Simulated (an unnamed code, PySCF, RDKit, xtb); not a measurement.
# C2H9ClSi2: from the formula to a structure, part 2 of 3

Task: start from the formula C2H9ClSi2, draw up candidate structures, narrow them down in stages, and characterise the one that lies lowest at 298.15 K.

xtb, the unnamed code and PySCF; isolated molecules.

## Step 6: Ranking at B3LYP-D3(BJ)/def2-SVP

```csv
label,spin,r2SCAN-D4/def2-SVP (kcal/mol),"B3LYP-D3(BJ)/def2-SVP, relaxed (kcal/mol)",time
c713c,singlet,0.1,0.0,66 s
c713a,singlet,0.0,0.3,44 s
c070c,singlet,2.5,1.6,54 s
c070b,singlet,1.9,1.6,76 s
c966a,singlet,3.0,2.5,38 s
c966c,singlet,3.6,3.4,31 s
```

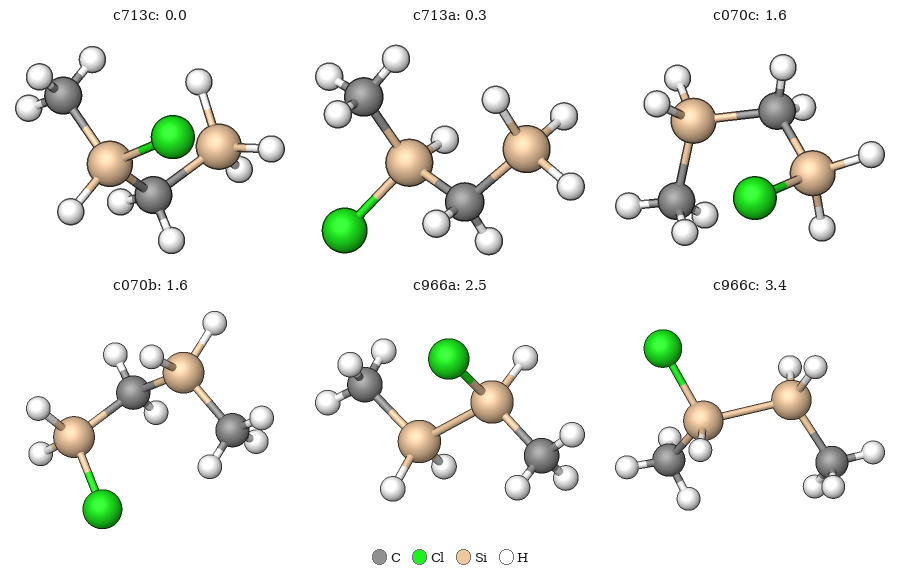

The relaxed structures, with energies at B3LYP-D3(BJ)/def2-SVP in kcal/mol.

## Step 7: Harmonic analysis of the finalists

The lowest few in one piece go on as finalists (c966a, c966c drop out). Harmonic vibrations at B3LYP-D3(BJ)/def2-SVP test each finalist and give the zero-point energy and the thermal terms. The first, c713c:

input.yaml

```yaml
crystal:
  periodic: [false, false, false]
  atoms:
    - {symbol: C, position_ang: [0.778029, 0.369451, 0.671069]}
    - {symbol: C, position_ang: [0.838702, -1.188433, -2.012374]}
    - {symbol: Cl, position_ang: [3.620929, -0.552142, -0.524137]}
    - {symbol: Si, position_ang: [1.587019, -1.010024, -0.301992]}
    - {symbol: Si, position_ang: [1.213903, 0.202014, -3.240250]}
    - {symbol: H, position_ang: [-0.291129, 0.150888, 0.830553]}
    - {symbol: H, position_ang: [0.859763, 1.326486, 0.132937]}
    - {symbol: H, position_ang: [1.256787, 0.485516, 1.655672]}
    - {symbol: H, position_ang: [1.516366, -2.295574, 0.446349]}
    - {symbol: H, position_ang: [-0.257002, -1.265794, -1.888517]}
    - {symbol: H, position_ang: [1.175420, -2.140660, -2.457192]}
    - {symbol: H, position_ang: [0.309508, 0.092366, -4.423209]}
    - {symbol: H, position_ang: [0.984235, 1.531345, -2.601046]}
    - {symbol: H, position_ang: [2.625015, 0.127531, -3.706736]}
basis:
  gaussian: {orbitals: def2-SVP}
hamiltonian: {xc: {name: B3LYP}, dispersion: d3bj}
scf: {lower_state_search: off}
phonons: {}
```

Launch:

```console
$ dft run input.yaml --threads 2 --pin off --max-ram 4350MiB --events-out events.jsonl --progress --plain --runs-dir runs
```

The log of the run, shortened:

```text
Warning: RAYON_NUM_THREADS=2 ignored (pool sized by the plan → 2); use --threads N
Functional definition: B3LYP
  name "B3LYP"
[...]
1339 factors; integrals over basis functions are off by at most 4.3e-4 eV
[...]
mean field -30491.82677525 eV, -1120.5539658881 hartree, gradient 7.9e-6 eV, S^2 0.000000; 0 other end points of the search recorded, 0 dependent functions left out
[...]
Atom 13 at     2.625015     0.127531    -3.706736 Å, force    -0.001253    -0.000872    -0.000222 eV/Å
Dipole moment:    -0.424632    -0.078099     0.070615 e Å
Vibrations: 43.93 115.04 128.52 161.14 196.11 202.50 302.86 492.59 499.60 558.43 643.53 683.15 700.86 738.29 771.09 809.44 860.74 901.20 948.48 955.55 962.54 1018.84 1086.19 1274.55 1380.12 1428.88 1434.72 2217.20 2220.98 2230.36 2247.83 3032.56 3034.03 3094.76 3123.32 3137.14 cm⁻¹, [...]
Checks for a lower state left out: stability, starts, cluster_reference, orbital_swaps, neighbouring_geometries, increment
```

Run time: 3.9 min. Hardware: 2 threads of Arm Neoverse V1, shared host; peak memory 0.28 GiB.

## Step 8: Thermal terms of the finalists

At 298.15 K and 1 atm, ideal gas, rigid rotor and harmonic oscillator:

```
label              SMILES     spin  point group  lowest mode (cm⁻¹)  zero-point (kcal/mol)  G − E (kcal/mol)
c713c  C[Si@H](Cl)C[SiH3]  singlet           C1                  44                   62.4              40.5
c713a  C[Si@H](Cl)C[SiH3]  singlet           C1                  39                   62.4              40.2
c070c    C[SiH2]C[SiH2]Cl  singlet           C1                  62                   62.7              41.1
c070b    C[SiH2]C[SiH2]Cl  singlet           C1                  21                   62.6              40.4
```

Chiral structures get −RT ln 2 for their mirror image.

## Step 9: Energies at the top level

Single points at CCSD(T)/def2-SVP + MP2/def2-TZVPP - MP2/def2-SVP on the refined geometries decide the order.

c713c, CCSD(T)/def2-SVP:

Edit input.yaml of step 7 so:

```diff
@@ -18,5 +18,6 @@
 basis:
-  gaussian: {orbitals: def2-SVP}
-hamiltonian: {xc: {name: B3LYP}, dispersion: d3bj}
-scf: {lower_state_search: off}
-phonons: {}
+  gaussian:
+    orbitals: def2-SVP
+correlation:
+  method: ccsd_t
+  frozen_orbitals: {H: 0, Si: 5, Cl: 5, C: 1}
```

Launch:

```console
$ dft run input.yaml --threads 2 --pin off --max-ram 4350MiB --events-out events.jsonl --progress --plain --runs-dir runs
```

The log of the run, shortened:

```text
Warning: RAYON_NUM_THREADS=2 ignored (pool sized by the plan → 2); use --threads N
Functional definition: HF
  name "HF"
[...]
1250 factors; integrals over basis functions are off by at most 1.2e-3 eV
[...]
mean field -30423.24175724 eV, -1118.0335129645 hartree, gradient 2.4e-6 eV, S^2 0.000000; 0 other end points of the search recorded, 0 dependent functions left out
17 core orbitals not correlated: weight in the atoms' cores, before any rotation towards them, 1.000 or more for the frozen orbitals, at most 0.000 for the correlated occupied ones
reference -30423.24175724 eV, -1118.0335129645 hartree; 16, 16 occupied and 94, 94 virtual orbitals, 1250 factors
second order -16.95486744 eV of doubles, -0.00000000 eV of singles
cycle   1  -18.42637453 eV  change    -1.5e0 eV  update   9.0e-2
[...]
cycle   8  -19.01495690 eV  change   -1.1e-5 eV  update   1.7e-5
perturbative correction -0.50722698 eV, -0.0186402476 hartree
Total energy: -30442.76394112 eV, -1118.7509399895 hartree
```

Wall time 16 s (2 threads of Arm Neoverse V1, shared host); peak memory 0.69 GiB.

## Step 10: c713c at MP2/def2-TZVPP

Edit input.yaml of step 9 so:

```diff
@@ -1 +1,4 @@
+basis:
+  gaussian:
+    orbitals: def2-TZVPP
 crystal:
@@ -17,7 +20,4 @@
     - {symbol: H, position_ang: [2.625015, 0.127531, -3.706736]}
-basis:
-  gaussian:
-    orbitals: def2-SVP
 correlation:
-  method: ccsd_t
+  method: mp2
   frozen_orbitals: {H: 0, Si: 5, Cl: 5, C: 1}
```

Launch:

```console
$ dft run input.yaml --threads 2 --pin off --max-ram 4350MiB --events-out events.jsonl --progress --plain --runs-dir runs
```

The log of the run, shortened:

```text
Warning: RAYON_NUM_THREADS=2 ignored (pool sized by the plan → 2); use --threads N
[... 2 set-up lines as earlier in the session ...]
[...]
1783 factors; integrals over basis functions are off by at most 1.2e-3 eV
[...]
mean field -30435.56139372 eV, -1118.4862512546 hartree, gradient 2.7e-6 eV, S^2 0.000000; 0 other end points of the search recorded, 0 dependent functions left out
17 core orbitals not correlated: weight in the atoms' cores, before any rotation towards them, 1.000 or more for the frozen orbitals, at most 0.000 for the correlated occupied ones
reference -30435.56139372 eV, -1118.4862512546 hartree; 16, 16 occupied and 281, 281 virtual orbitals, 1783 factors
second order -21.70793703 eV of doubles, -0.00000000 eV of singles
Total energy: -30457.26933074 eV, -1119.2840032261 hartree
```

It took 12 s on 2 threads of Arm Neoverse V1, shared host; peak memory 0.94 GiB.

## Step 11: c713a at CCSD(T)/def2-SVP

input.yaml

```yaml
crystal:
  periodic: [false, false, false]
  atoms:
    - symbol: C
      position_ang: [0.724943, 0.985084, 0.728856]
    - symbol: C
      position_ang: [-0.123083, -1.221457, -1.285107]
    - symbol: Cl
      position_ang: [-2.241195, -0.244662, 0.941696]
    - symbol: Si
      position_ang: [-0.660933, 0.295723, -0.323745]
    - symbol: Si
      position_ang: [1.323264, -0.973134, -2.474877]
    - symbol: H
      position_ang: [1.114899, 0.211839, 1.409754]
    - symbol: H
      position_ang: [0.372168, 1.832333, 1.336776]
    - symbol: H
      position_ang: [1.555840, 1.335702, 0.094649]
    - symbol: H
      position_ang: [-1.189139, 1.329868, -1.254977]
    - symbol: H
      position_ang: [-0.989670, -1.594986, -1.857810]
    - symbol: H
      position_ang: [0.145472, -2.013592, -0.564249]
    - symbol: H
      position_ang: [1.025884, 0.136540, -3.428034]
    - symbol: H
      position_ang: [1.585369, -2.216822, -3.255951]
    - symbol: H
      position_ang: [2.559475, -0.617794, -1.717665]
basis:
  gaussian: {orbitals: def2-SVP}
correlation: {method: ccsd_t, frozen_orbitals: {H: 0, Si: 5, Cl: 5, C: 1}}
```

Launch:

```console
$ dft run input.yaml --threads 2 --pin off --max-ram 4350MiB --events-out events.jsonl --progress --plain --runs-dir runs
```

The log of the run, shortened:

```text
Warning: RAYON_NUM_THREADS=2 ignored (pool sized by the plan → 2); use --threads N
[... 2 set-up lines as earlier in the session ...]
[...]
1249 factors; integrals over basis functions are off by at most 1.2e-3 eV
[...]
mean field -30423.24572933 eV, -1118.0336589362 hartree, gradient 2.5e-6 eV, S^2 0.000000; 0 other end points of the search recorded, 0 dependent functions left out
17 core orbitals not correlated: weight in the atoms' cores, before any rotation towards them, 1.000 or more for the frozen orbitals, at most 0.000 for the correlated occupied ones
reference -30423.24572933 eV, -1118.0336589362 hartree; 16, 16 occupied and 94, 94 virtual orbitals, 1249 factors
second order -16.94304221 eV of doubles, -0.00000000 eV of singles
cycle   1  -18.41604822 eV  change    -1.5e0 eV  update   9.0e-2
[...]
cycle   8  -19.00432712 eV  change   -1.1e-5 eV  update   1.9e-5
perturbative correction -0.50594334 eV, -0.0185930748 hartree
Total energy: -30442.75599979 eV, -1118.7506481511 hartree
```

Wall time 17 s (2 threads of Arm Neoverse V1, shared host); peak memory 0.69 GiB.

## Step 12: The ranking

Energies in kcal/mol from c713a; G adds the thermal terms to the CCSD(T)/def2-SVP + MP2/def2-TZVPP - MP2/def2-SVP energy. The columns left of the relaxed level are at the tight-binding geometries.

```
label              SMILES     spin  GFN2-xTB  HF/STO-3G  r2SCAN-D4/def2-SVP  B3LYP-D3(BJ)/def2-SVP  HF/def2-SVP  MP2/def2-SVP  CCSD(T)/def2-SVP + MP2/def2-TZVPP - MP2/def2-SVP    G  share at equilibrium     T1
c713a  C[Si@H](Cl)C[SiH3]  singlet       0.0        0.0                 0.0                    0.0          0.0           0.0                                               0.0  0.0                61.6 %  0.009
c713c  C[Si@H](Cl)C[SiH3]  singlet      -0.4        0.8                 0.1                   -0.3          0.1          -0.2                                               0.1  0.3                35.6 %  0.009
c070b    C[SiH2]C[SiH2]Cl  singlet      -1.3        2.4                 1.9                    1.3          1.5           1.5                                               1.8  2.0                 2.1 %  0.009
c070c    C[SiH2]C[SiH2]Cl  singlet      -1.3        2.4                 2.5                    1.3          1.8           1.4                                               1.8  2.7                 0.7 %  0.009
```

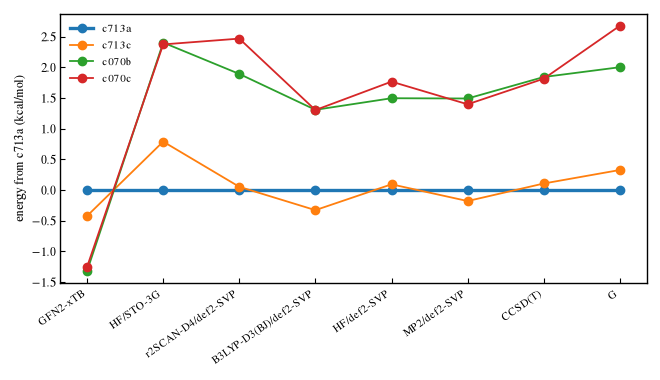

The finalists at each level, measured from c713a.

Lowest found: c713a, `C[Si@H](Cl)C[SiH3]`, a singlet of point group C1. Bond lengths: C1–Si4 1.872 Å, C2–Si4 1.875 Å, Cl3–Si4 2.095 Å, C2–Si5 1.889 Å, C1–H6 1.102 Å, C1–H7 1.101 Å, C1–H8 1.103 Å, Si4–H9 1.489 Å, C2–H10 1.104 Å, C2–H11 1.104 Å, Si5–H12 1.493 Å, Si5–H13 1.492 Å, Si5–H14 1.493 Å. Some angles: C1–Si4–C2 112.0°, C1–Si4–Cl3 108.3°, C2–Si4–Cl3 108.5°, Si4–C2–Si5 115.9°, C1–Si4–H9 111.0°, C2–Si4–H9 110.1°, Cl3–Si4–H9 106.8°, Si4–C1–H6 110.6°, Si4–C1–H7 110.9°, Si4–C1–H8 110.6°.

```xyz
14

C     0.7249    0.9851    0.7289
C    -0.1231   -1.2215   -1.2851
Cl   -2.2412   -0.2447    0.9417
Si   -0.6609    0.2957   -0.3237
Si    1.3233   -0.9731   -2.4749
H     1.1149    0.2118    1.4098
H     0.3722    1.8323    1.3368
H     1.5558    1.3357    0.0946
H    -1.1891    1.3299   -1.2550
H    -0.9897   -1.5950   -1.8578
H     0.1455   -2.0136   -0.5642
H     1.0259    0.1365   -3.4280
H     1.5854   -2.2168   -3.2560
H     2.5595   -0.6178   -1.7177
```

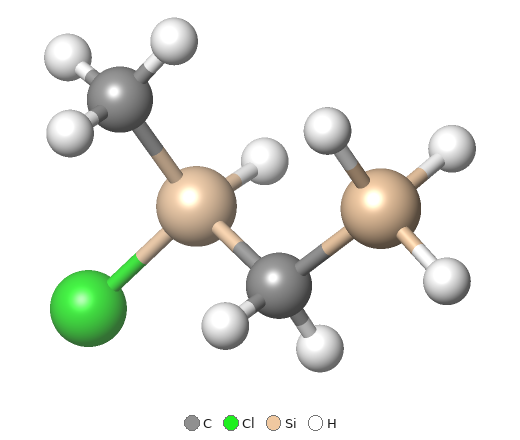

The lowest structure found, seen from a chosen angle (carbon grey, chlorine green, silicon light orange, hydrogen white).

## Step 13: Density, orbitals and dipole (PBE0/def2-SVPD)

input.yaml

```yaml
crystal:
  periodic: [false, false, false]
  atoms:
    - {symbol: C, position_ang: [0.724943, 0.985084, 0.728856]}
    - {symbol: C, position_ang: [-0.123083, -1.221457, -1.285107]}
    - {symbol: Cl, position_ang: [-2.241195, -0.244662, 0.941696]}
    - {symbol: Si, position_ang: [-0.660933, 0.295723, -0.323745]}
    - {symbol: Si, position_ang: [1.323264, -0.973134, -2.474877]}
    - {symbol: H, position_ang: [1.114899, 0.211839, 1.409754]}
    - {symbol: H, position_ang: [0.372168, 1.832333, 1.336776]}
    - {symbol: H, position_ang: [1.555840, 1.335702, 0.094649]}
    - {symbol: H, position_ang: [-1.189139, 1.329868, -1.254977]}
    - {symbol: H, position_ang: [-0.989670, -1.594986, -1.857810]}
    - {symbol: H, position_ang: [0.145472, -2.013592, -0.564249]}
    - {symbol: H, position_ang: [1.025884, 0.136540, -3.428034]}
    - {symbol: H, position_ang: [1.585369, -2.216822, -3.255951]}
    - {symbol: H, position_ang: [2.559475, -0.617794, -1.717665]}
basis:
  gaussian: {orbitals: def2-SVPD}
hamiltonian: {xc: {name: PBE0}}
output: {forces: true, orbitals: {seedname: orbitals}}
```

Launch:

```console
$ dft run input.yaml --threads 2 --pin off --max-ram 4350MiB --events-out events.jsonl --progress --plain --runs-dir runs
```

The log of the run, shortened:

```text
Warning: RAYON_NUM_THREADS=2 ignored (pool sized by the plan → 2); use --threads N
Functional definition: PBE0
  name "PBE0"
[...]
1820 factors; integrals over basis functions are off by at most 1.1e-3 eV
[...]
mean field -30477.20194923 eV, -1120.0165134446 hartree, gradient 6.8e-5 eV, S^2 0.000000; 0 other end points of the search recorded, 0 dependent functions left out
[...]
Atom 9 at    -0.989670    -1.594986    -1.857810 Å, force     0.029111     0.009441     0.014652 eV/Å
Atom 10 at     0.145472    -2.013592    -0.564249 Å, force    -0.004500     0.018538    -0.026175 eV/Å
Atom 11 at     1.025884     0.136540    -3.428034 Å, force    -0.003124     0.024684    -0.026542 eV/Å
Atom 12 at     1.585369    -2.216822    -3.255951 Å, force    -0.003693    -0.026020    -0.007684 eV/Å
Atom 13 at     2.559475    -0.617794    -1.717665 Å, force     0.030672     0.006895     0.014585 eV/Å
Dipole moment:     0.319322    -0.014537    -0.123204 e Å
```

It took 8.4 s on 2 threads of Arm Neoverse V1, shared host; peak memory 0.59 GiB.

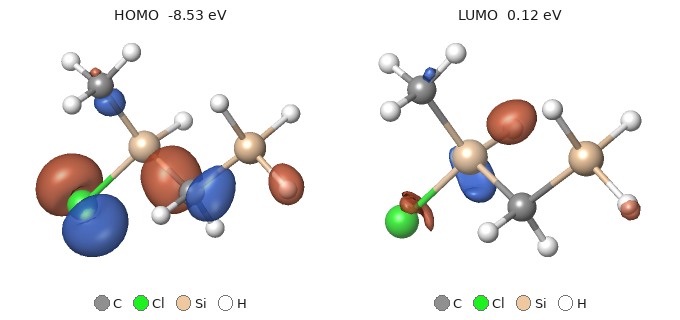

Frontier orbitals of this run, surfaces at ±0.2 Å^-3/2.

(Part 2 of 3 ends here.)
